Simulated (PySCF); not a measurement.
# doublet [SeO2]+: levels of theory compared

We compute a comparison of 6 runs (UHF/STO-3G, U-wB97X/def2-TZVPP, UB3LYP/def2-TZVPP, UBHLYP/def2-TZVPP, UM06-2X/def2-TZVPP, UPBE0/def2-TZVPP) of doublet [SeO2]+. 

The results are computed with PySCF 2.14.0.

2 further runs of the same task are left out: 2 set aside as unsound or not needed.

## 1. The molecule

[SeO2]+ has 3 atoms, charge +1, and is taken as a doublet. SMILES of the parent species: `O=[Se]=O`. The shape is that of a PBE0-D4/def2-TZVP optimisation. That shape belongs to the parent species and isn't relaxed for this state.

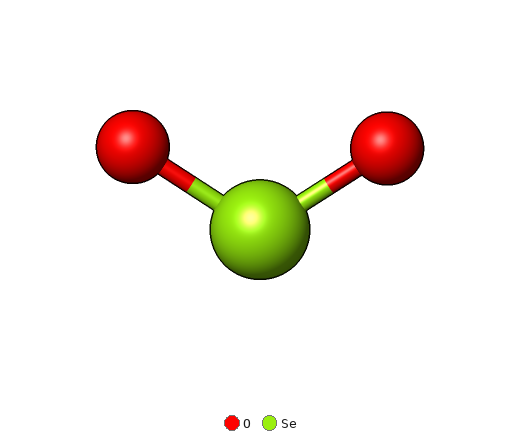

Viewed from a chosen angle; oxygen red, selenium green.

## 2. A single-point energy at UHF/STO-3G (run 1)

Input file run.py:

```python
from pyscf import gto, scf

molecule = gto.Mole()
molecule.atom = 'O 0.450000 -1.291360 0.094840; Se -0.515880 -0.067700 -0.261270; O 0.065880 1.359070 0.166440'
molecule.spin = 1
molecule.charge = 1
molecule.max_memory = 1860
molecule.basis = 'sto-3g'
molecule.verbose = 4
molecule.build()

hf = scf.UHF(molecule)
hf.conv_tol = 1e-10
hf.kernel()
if not hf.converged:
    hf = hf.newton().run(hf.mo_coeff, hf.mo_occ)

e_tot = hf.e_tot
print('E(%s) = %.9f' % ('HF', e_tot))
```

On the command line:

```bash
OMP_NUM_THREADS=1 python run.py
```

The program printed:

```text
PySCF version 2.14.0

[... 123 lines left out ...]
converged SCF energy = -2520.7275764404  <S^2> = 0.88862079  2S+1 = 2.1341235
E(HF) = -2520.727576440
```

Wall time 0.56 s (1 thread of Arm Neoverse V2, shared host); peak memory 0.1 GiB.

## 3. A single-point energy at U-wB97X/def2-TZVPP (run 2)

Input file input.xyz:

```xyz
3
O2Se
O      0.450000    -1.291360     0.094840
Se    -0.515880    -0.067700    -0.261270
O      0.065880     1.359070     0.166440
```

Input file input.py:

```python
from pyscf import gto, dft

system = gto.M(
    atom='input.xyz',
    charge=1,
    verbose=3,
    spin=1,
    basis='def2-tzvpp',
    max_memory=1860,
)

ks = dft.UKS(system)
ks.xc = 'wb97x'
ks.conv_tol = 1e-10
ks.grids.level = 5
ks.kernel()
if not ks.converged:
    ks = ks.newton().run(ks.mo_coeff, ks.mo_occ)

etot = ks.e_tot
print(f'total energy: {etot:.8f} hartree')
```

On the command line:

```bash
OMP_NUM_THREADS=1 python input.py
```

The program printed:

```text
WARN: HOMO -0.367161814735979 >= LUMO -0.367161814735972

converged SCF energy = -2551.55396684215  <S^2> = 0.77554437  2S+1 = 2.0253833
total energy: -2551.55396684 hartree
```

It took 50 s on 1 thread of Arm Neoverse V2, shared host; peak memory 0.59 GiB.

Runs 3 to 5 aren't shown in full; the table further down has their settings and results.

## 4. The energy at UPBE0/def2-TZVPP (run 6)

Input file input.py:

```python
from pyscf import gto, dft

mol = gto.M(
    atom='O 0.450000 -1.291360 0.094840; Se -0.515880 -0.067700 -0.261270; O 0.065880 1.359070 0.166440',
    verbose=3,
    charge=1,
    max_memory=1860,
    basis='def2-tzvpp',
    spin=1,
)

ks = dft.UKS(mol, xc='pbe0')
ks.conv_tol = 1e-10
ks.grids.level = 5
ks.kernel()
if not ks.converged:
    ks = ks.newton().run(ks.mo_coeff, ks.mo_occ)

e_final = ks.e_tot
print(f'total energy: {e_final:.8f} hartree')
```

On the command line:

```bash
OMP_NUM_THREADS=1 python input.py
```

The program printed:

```text
converged SCF energy = -2551.12643964737  <S^2> = 0.77118686  2S+1 = 2.0210758
total energy: -2551.12643965 hartree
```

It took 28 s on 1 thread of Arm Neoverse V2, shared host; peak memory 0.58 GiB.

## 5. The series

```tsv
run	level	integration grid	energy (Eh)	HOMO energy (eV)	LUMO energy (eV)	⟨S²⟩	wall time
1	UHF/STO-3G	–	-2520.727576	-16.67	-6.99	0.889	0.56 s
2	U-wB97X/def2-TZVPP	5	-2551.553967	-19.51	-12.27	0.776	50 s
3	UB3LYP/def2-TZVPP	5	-2551.602815	-17.05	-14.67	0.767	28 s
4	UBHLYP/def2-TZVPP	5	-2551.458039	-18.33	-13.13	0.797	39 s
5	UM06-2X/def2-TZVPP	5	-2551.513101	-18.67	-13.54	0.780	90 s
6	UPBE0/def2-TZVPP	5	-2551.126440	-17.25	-14.36	0.771	28 s
```

## 6. Outcome

| quantity | value |
| --- | --- |
| run 6: total energy | -2551.12644 Eh |
| run 6: HOMO energy (highest over α and β) | -17.25 eV |
| run 6: LUMO energy (lowest over α and β) | -14.36 eV |
| run 6: ⟨S²⟩ | 0.771 |

What this shows: Totals of different functionals can't be ranked against each other. In run 1 the basis is minimal, so the values are rough. Spin contamination of the reference: run 1 ⟨S²⟩ = 0.89. All runs together took 3.9 min, the longest 90 s.
